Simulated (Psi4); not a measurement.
Property calculation, with input and output: CH3ClF2Si

- system: CH3ClF2Si, SMILES C[Si](F)(F)Cl
- method: HF/pcseg-3, RHF (Psi4 1.11)

The geometry comes from this level: PBE0-D4/def2-TZVP.

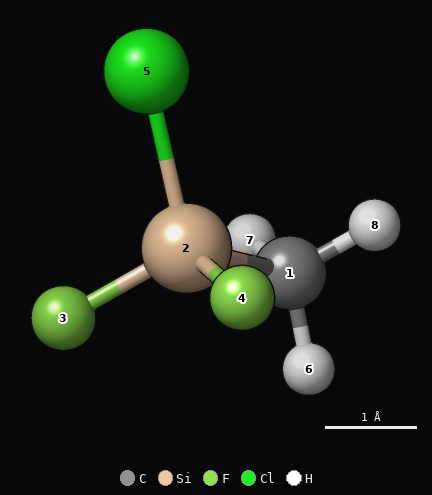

*The structure (ball-and-stick view, seen at a tilt; atoms are numbered from 1 in the order of the input).*

Bond lengths as drawn: Cl–Si 2.03 Å, C–H 1.09 Å, C–Si 1.83 Å and F–Si 1.58 Å.

### Input file (ch3clf2si.py)
```python
import psi4

psi4.set_memory(1600000000)
psi4.set_num_threads(1)
psi4.set_output_file('output.dat', False)

molecule = psi4.geometry("""
0 1
C     -1.52784357    -0.56502811     0.96791772
Si     1.30504486     0.28610454    -0.82996771
F      3.75488581    -0.89251765     0.41403899
F      1.16444924    -0.78537018    -3.61731375
Cl     1.81999523     4.07897384    -1.05994738
H     -1.73306783    -2.61802657     1.03897142
H     -1.39877528     0.15193398     2.89770604
H     -3.21026674     0.23583782     0.08333692
units au
symmetry c1
""")

psi4.set_options({
    'basis': 'pcseg-3',
    'puream': True,
    'scf_type': 'df',
})

result, w = psi4.energy("hf", molecule=molecule, return_wfn=True)
psi4.oeprop(w, "DIPOLE", "QUADRUPOLE", "MULLIKEN_CHARGES", "LOWDIN_CHARGES")
print(f'hf energy: {result:.10f} Eh')
```

Hardware: 1 thread of Intel Xeon @ 2.60GHz (Ice Lake), 24 GiB of memory available, shared host.

Command:
```bash
python ch3clf2si.py
```

### Output
```
Psi4 1.11 release

   => Loading Basis Set <=

    Name: PCSEG-3
    Role: ORBITAL
    Keyword: BASIS

         ---------------------------------------------------------
                                   SCF
                              RHF Reference
                        1 Threads,   1525 MiB Core
         ---------------------------------------------------------

  ==> Geometry <==

    Molecular point group: c1
    Full point group: C1

    Geometry (in Bohr), charge = 0, multiplicity = 1:

       Center              X                  Y                   Z               Mass
    ------------   -----------------  -----------------  -----------------  -----------------
         C           -2.984200188399    -1.511306073012     1.877457204389    12.000000000000
         SI          -0.151311758399    -0.660173423012     0.079571774389    27.976926534650
         F            2.298529191601    -1.838795613012     1.323578474389    18.998403162730
         F           -0.291907378399    -1.731648143012    -2.707774265611    18.998403162730
         CL           0.363638611601     3.132695876988    -0.150407895611    34.968852682000
         H           -3.189424448399    -3.564304533012     1.948510904389     1.007825032230
         H           -2.855131898399    -0.794343983012     3.807245524389     1.007825032230
         H           -4.666623358399    -0.710440143012     0.992876404389     1.007825032230

  Running in c1 symmetry.

  Rotational constants: A =      0.12511  B =      0.08022  C =      0.07680 [cm^-1]
  Rotational constants: A =   3750.73729  B =   2404.86574  C =   2302.36457 [MHz]
  Nuclear repulsion =  314.840916823137604

  Charge       = 0
  Multiplicity = 1
  Electrons    = 58
  Nalpha       = 29
  Nbeta        = 29

  ==> Algorithm <==

  SCF Algorithm Type is DF.
  DIIS enabled.
  MOM disabled.
  Fractional occupation disabled.
  Guess Type is SAD.
  Energy threshold   = 1.00e-06
  Density threshold  = 1.00e-06
  Integral threshold = 1.00e-12

  ==> Primary Basis <==

  Basis Set: PCSEG-3
    Blend: PCSEG-3
    Number of shells: 117
    Number of basis functions: 407
    Number of Cartesian functions: 502
    Spherical Harmonics?: true
    Max angular momentum: 4

   => Loading Basis Set <=

    Name: (PCSEG-3 AUX)
    Role: JKFIT
    Keyword: DF_BASIS_SCF

  ==> Integral Setup <==

  DFHelper Memory: AOs need 0.645 GiB; user supplied 1.118 GiB.
  SCF_SUBTYPE=INCORE selected. In-core MEM_DF algorithm will be used.
  Using in-core AOs.

  ==> MemDFJK: Density-Fitted J/K Matrices <==

    J tasked:                   Yes
    K tasked:                   Yes
    wK tasked:                   No
    Memory [MiB]:              1144
    Algorithm:                 Core
    Schwarz Cutoff:           1E-12
    Mask sparsity (%):       8.6098
    Fitting Condition:        1E-10

   => Auxiliary Basis Set <=

  Basis Set: (PCSEG-3 AUX)
    Blend: DEF2-UNIVERSAL-JKFIT
    Number of shells: 169
    Number of basis functions: 539
    Number of Cartesian functions: 645
    Spherical Harmonics?: true
    Max angular momentum: 4

  Minimum eigenvalue in the overlap matrix is 9.1282902932E-05.
  Reciprocal condition number of the overlap matrix is 8.9276006316E-06.
    Using symmetric orthogonalization.

  ==> Pre-Iterations <==

  SCF Guess: Superposition of Atomic Densities via on-the-fly atomic UHF (no occupation information).

   -------------------------
    Irrep   Nso     Nmo
   -------------------------
     A        407     407
   -------------------------
    Total     407     407
   -------------------------

  ==> Iterations <==

                           Total Energy        Delta E     RMS |[F,P]|

   @DF-RHF iter SAD:  -986.44811292762529   -9.86448e+02   0.00000e+00
   @DF-RHF iter   1:  -987.16787553034999   -7.19763e-01   1.37509e-03 DIIS/ADIIS
   @DF-RHF iter   2:  -987.26928758704878   -1.01412e-01   7.42711e-04 DIIS/ADIIS
   @DF-RHF iter   3:  -987.29670742610938   -2.74198e-02   1.02206e-04 DIIS/ADIIS
   @DF-RHF iter   4:  -987.29792910375011   -1.22168e-03   3.69670e-05 DIIS
   @DF-RHF iter   5:  -987.29811353493471   -1.84431e-04   8.50860e-06 DIIS
   @DF-RHF iter   6:  -987.29812468001660   -1.11451e-05   1.76399e-06 DIIS
   @DF-RHF iter   7:  -987.29812524730471   -5.67288e-07   4.54588e-07 DIIS
  Energy and wave function converged.

  ==> Post-Iterations <==

    Orbital Energies [Eh]
    ---------------------

    Doubly Occupied:

       1A   -104.795378     2A    -68.824134     3A    -26.303611
       4A    -26.303576     5A    -11.236430     6A    -10.562124
       7A     -8.028822     8A     -8.027856     9A     -8.027852
      10A     -6.204216    11A     -4.313051    12A     -4.312986
      13A     -4.311455    14A     -1.621010    15A     -1.601429
      16A     -1.117931    17A     -0.982611    18A     -0.795481
      19A     -0.733955    20A     -0.707088    21A     -0.703223
      22A     -0.677052    23A     -0.659605    24A     -0.603908
      25A     -0.585083    26A     -0.577806    27A     -0.514175
      28A     -0.489158    29A     -0.479120

    Virtual:

      30A      0.068711    31A      0.094346    32A      0.094477
      33A      0.102787    34A      0.129209    35A      0.135258
      36A      0.143732    37A      0.166453    38A      0.167104
      39A      0.193334    40A      0.218537    41A      0.234035
      42A      0.272080    43A      0.277339    44A      0.283904
      45A      0.302204    46A      0.307248    47A      0.319899
      48A      0.331941    49A      0.357959    50A      0.363193
      51A      0.364067    52A      0.384279    53A      0.393588
      54A      0.418386    55A      0.432932    56A      0.456391
      57A      0.463950    58A      0.492711    59A      0.497878
      60A      0.501849    61A      0.528065    62A      0.541853
      63A      0.565587    64A      0.593540    65A      0.594932
      66A      0.603990    67A      0.628093    68A      0.630588
      69A      0.667327    70A      0.670477    71A      0.680543
      72A      0.684554    73A      0.737640    74A      0.742947
      75A      0.785824    76A      0.812784    77A      0.832632
      78A      0.852110    79A      0.857350    80A      0.871591
      81A      0.880418    82A      0.914400    83A      0.969947
      84A      0.990241    85A      1.004899    86A      1.007517
      87A      1.032816    88A      1.071669    89A      1.115584
      90A      1.159287    91A      1.170527    92A      1.190022
      93A      1.215199    94A      1.236229    95A      1.253121
      96A      1.258502    97A      1.272309    98A      1.285021
      99A      1.317112   100A      1.317224   101A      1.330132
     102A      1.355626   103A      1.360523   104A      1.367958
     105A      1.423114   106A      1.427014   107A      1.446066
     108A      1.473603   109A      1.505101   110A      1.517259
     111A      1.528661   112A      1.544252   113A      1.592931
     114A      1.640001   115A      1.660992   116A      1.663361
     117A      1.667268   118A      1.682140   119A      1.709254
     120A      1.722020   121A      1.745564   122A      1.751355
     123A      1.774456   124A      1.792924   125A      1.814025
     126A      1.818012   127A      1.824019   128A      1.866518
     129A      1.875294   130A      1.894470   131A      1.930006
     132A      1.931356   133A      2.012655   134A      2.028938
     135A      2.063652   136A      2.071432   137A      2.078443
     138A      2.105257   139A      2.144406   140A      2.159882
     141A      2.220768   142A      2.222025   143A      2.256344
     144A      2.259040   145A      2.317564   146A      2.342335
     147A      2.353663   148A      2.356969   149A      2.399147
     150A      2.423647   151A      2.465314   152A      2.508388
     153A      2.513226   154A      2.569272   155A      2.595204
     156A      2.605208   157A      2.652905   158A      2.698420
     159A      2.735234   160A      2.798841   161A      2.812541
     162A      2.812875   163A      2.857479   164A      2.858212
     165A      2.906247   166A      2.955935   167A      3.035025
     168A      3.055336   169A      3.075267   170A      3.140411
     171A      3.172337   172A      3.177742   173A      3.240532
     174A      3.244938   175A      3.289370   176A      3.327871
     177A      3.358292   178A      3.373153   179A      3.401302
     180A      3.429373   181A      3.485473   182A      3.494614
     183A      3.528692   184A      3.588506   185A      3.625759
     186A      3.684225   187A      3.704109   188A      3.744510
     189A      3.822986   190A      3.830853   191A      3.871566
     192A      3.903628   193A      3.931388   194A      3.933019
     195A      3.977719   196A      3.979883   197A      4.017058
     198A      4.062362   199A      4.068257   200A      4.076792
     201A      4.083551   202A      4.085339   203A      4.092215
     204A      4.099427   205A      4.129541   206A      4.135144
     207A      4.145280   208A      4.159491   209A      4.182244
     210A      4.243788   211A      4.260879   212A      4.280163
     213A      4.324451   214A      4.325189   215A      4.377784
     216A      4.392141   217A      4.421391   218A      4.499244
     219A      4.504386   220A      4.590786   221A      4.608486
     222A      4.683006   223A      4.696759   224A      4.703519
     225A      4.725643   226A      4.736749   227A      4.764566
     228A      4.770425   229A      4.802186   230A      4.823418
     231A      4.912062   232A      4.921311   233A      4.963843
     234A      4.985027   235A      5.025148   236A      5.046125
     237A      5.097374   238A      5.112066   239A      5.223450
     240A      5.259445   241A      5.260396   242A      5.291232
     243A      5.356532   244A      5.432006   245A      5.447813
     246A      5.462003   247A      5.479237   248A      5.483073
     249A      5.502460   250A      5.526717   251A      5.534427
     252A      5.631821   253A      5.710773   254A      5.745676
     255A      5.748074   256A      5.809503   257A      5.821662
     258A      5.884650   259A      5.909235   260A      5.977388
     261A      5.986580   262A      6.218124   263A      6.250830
     264A      6.278122   265A      6.370807   266A      6.397999
     267A      6.430817   268A      6.593694   269A      6.617265
     270A      6.670094   271A      6.794207   272A      6.814962
     273A      6.838921   274A      6.865703   275A      7.017905
     276A      7.033389   277A      7.109002   278A      7.230916
     279A      7.232623   280A      7.555253   281A      7.669379
     282A      7.675782   283A      7.823549   284A      7.845542
     285A      7.920229   286A      7.920545   287A      7.986940
     288A      8.262664   289A      8.266850   290A      8.290258
     291A      8.320617   292A      8.324007   293A      8.396729
     294A      8.461915   295A      8.468962   296A      8.706847
     297A      8.716033   298A      8.717982   299A      8.718972
     300A      8.720435   301A      8.727081   302A      8.730515
     303A      8.745335   304A      8.796484   305A      8.822069
     306A      8.873039   307A      8.885757   308A      8.899982
     309A      8.918379   310A      8.932018   311A      8.933491
     312A      8.944785   313A      8.954122   314A      8.963605
     315A      8.979367   316A      9.002620   317A      9.102183
     318A      9.140393   319A      9.174613   320A      9.210569
     321A      9.320681   322A      9.407977   323A      9.431780
     324A      9.433908   325A      9.500591   326A      9.540442
     327A      9.559263   328A      9.578890   329A      9.589894
     330A      9.657421   331A      9.677461   332A      9.718426
     333A      9.737379   334A      9.770869   335A      9.845084
     336A      9.900548   337A     10.015685   338A     10.028293
     339A     10.199310   340A     10.409961   341A     10.677012
     342A     10.678428   343A     10.744088   344A     11.074145
     345A     11.081038   346A     11.248605   347A     11.309178
     348A     11.314486   349A     11.958365   350A     11.963322
     351A     12.032032   352A     12.046892   353A     12.061214
     354A     12.065571   355A     12.080386   356A     12.242425
     357A     12.282512   358A     12.347660   359A     12.398840
     360A     12.558329   361A     12.665532   362A     12.668603
     363A     12.832909   364A     12.856172   365A     12.870851
     366A     12.932423   367A     13.012141   368A     13.117330
     369A     14.347480   370A     16.615062   371A     16.615131
     372A     17.003528   373A     17.205933   374A     17.274591
     375A     17.520970   376A     17.522555   377A     17.840589
     378A     17.930976   379A     17.938347   380A     19.898994
     381A     19.951711   382A     19.954295   383A     20.048626
     384A     20.050489   385A     20.052450   386A     20.601139
     387A     21.198888   388A     21.200372   389A     22.192926
     390A     22.199275   391A     22.277893   392A     22.296122
     393A     22.391758   394A     25.917284   395A     27.216501
     396A     27.769047   397A     27.778405   398A     27.799567
     399A     27.826771   400A     27.933653   401A     27.996368
     402A     28.008840   403A     28.065644   404A     28.196437
     405A     28.223067   406A     57.666244   407A     57.717891

    Final Occupation by Irrep:
              A
    DOCC [    29 ]
    NA   [    29 ]
    NB   [    29 ]

  @DF-RHF Final Energy:  -987.29812524730471

   => Energetics <=

    Nuclear Repulsion Energy =            314.8409168231376043
    One-Electron Energy =               -1996.0780203410208742
    Two-Electron Energy =                 693.9389782705785592
    Total Energy =                       -987.2981252473047107

Computation Completed

Properties will be evaluated at   0.000000,   0.000000,   0.000000 [a0]

Properties computed using the SCF density matrix

 Multipole Moments:

 ------------------------------------------------------------------------------------
     Multipole            Electronic (a.u.)      Nuclear  (a.u.)        Total (a.u.)
 ------------------------------------------------------------------------------------

 L = 1.  Multiply by 2.5417464519 to convert [e a0] to [Debye]
 Dipole X            :          5.7175769           -6.4932927           -0.7757158
 Dipole Y            :          2.1278186           -2.2575169           -0.1296983
 Dipole Z            :         -3.6179553            4.1126846            0.4947293
 Magnitude           :                                                    0.9291468

 ------------------------------------------------------------------------------------

	total time  =         10 seconds =       0.17 minutes

Properties will be evaluated at   0.000000,   0.000000,   0.000000 [a0]
OEProp: No title given, name of density matrix used for the following properties is 'SCF density'

 Multipole Moments:

 ------------------------------------------------------------------------------------
     Multipole            Electronic (a.u.)      Nuclear  (a.u.)        Total (a.u.)
 ------------------------------------------------------------------------------------

 L = 1.  Multiply by 2.5417464519 to convert [e a0] to [Debye]
 Dipole X            :          5.7175769           -6.4932927           -0.7757158
 Dipole Y            :          2.1278186           -2.2575169           -0.1296983
 Dipole Z            :         -3.6179553            4.1126846            0.4947293
 Magnitude           :                                                    0.9291468

 L = 2.  Multiply by 1.3450342976 to convert [e a0^2] to [Debye ang]
 Quadrupole XX       :       -175.0644774          144.4187970          -30.6456803
 Quadrupole XY       :        -29.9670686           31.2865960            1.3195274
 Quadrupole XZ       :         20.5206526          -21.9384801           -1.4178275
 Quadrupole YY       :       -289.5120709          257.8981461          -31.6139248
 Quadrupole YZ       :         15.3354572          -16.1486387           -0.8131815
 Quadrupole ZZ       :       -154.6716630          122.6550296          -32.0166333
 Traceless XX        :         31.3515930          -30.5718605            0.7797325
 Traceless YY        :        -83.0960005           82.9074885           -0.1885120
 Traceless ZZ        :         51.7444074          -52.3356280           -0.5912205

 ------------------------------------------------------------------------------------
  Mulliken Charges: (a.u.)
   Center  Symbol    Alpha    Beta     Spin     Total
       1     C     3.02939  3.02939  0.00000 -0.05878
       2    SI     6.42735  6.42735  0.00000  1.14529
       3     F     4.72140  4.72140  0.00000 -0.44279
       4     F     4.72137  4.72137  0.00000 -0.44273
       5    CL     8.61934  8.61934  0.00000 -0.23867
       6     H     0.49148  0.49148  0.00000  0.01703
       7     H     0.49482  0.49482  0.00000  0.01035
       8     H     0.49485  0.49485  0.00000  0.01030

   Total alpha = 29.00000, Total beta = 29.00000, Total charge =  0.00000

  Lowdin Charges: (a.u.)
   Center  Symbol    Alpha    Beta     Spin     Total
       1     C     2.89259  2.89259  0.00000  0.21481
       2    SI     6.93384  6.93384  0.00000  0.13232
       3     F     4.52420  4.52420  0.00000 -0.04840
       4     F     4.52412  4.52412  0.00000 -0.04825
       5    CL     8.40085  8.40085  0.00000  0.19829
       6     H     0.57415  0.57415  0.00000 -0.14831
       7     H     0.57510  0.57510  0.00000 -0.15020
       8     H     0.57514  0.57514  0.00000 -0.15027

  Total alpha = 29.00000, Total beta = 29.00000, Total charge =  0.00000
```

### Standard output
```
hf energy: -987.2981252473 Eh
```

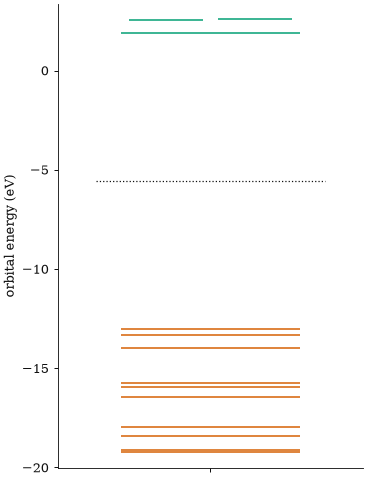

*Orbital energies near the frontier; the dotted line parts filled from empty levels, and levels within 0.02 eV of each other stand side by side.*

Highest filled −13.04 eV, lowest empty 1.87 eV, 14.91 eV apart.

### Key numbers

```tsv
quantity	value
outcome	converged
total energy	−987.298125 hartree
basis functions	407
HOMO	−13.04 eV
LUMO	1.87 eV
dipole moment	2.36 D
wall time	12 s
peak memory	1.1 GiB
```
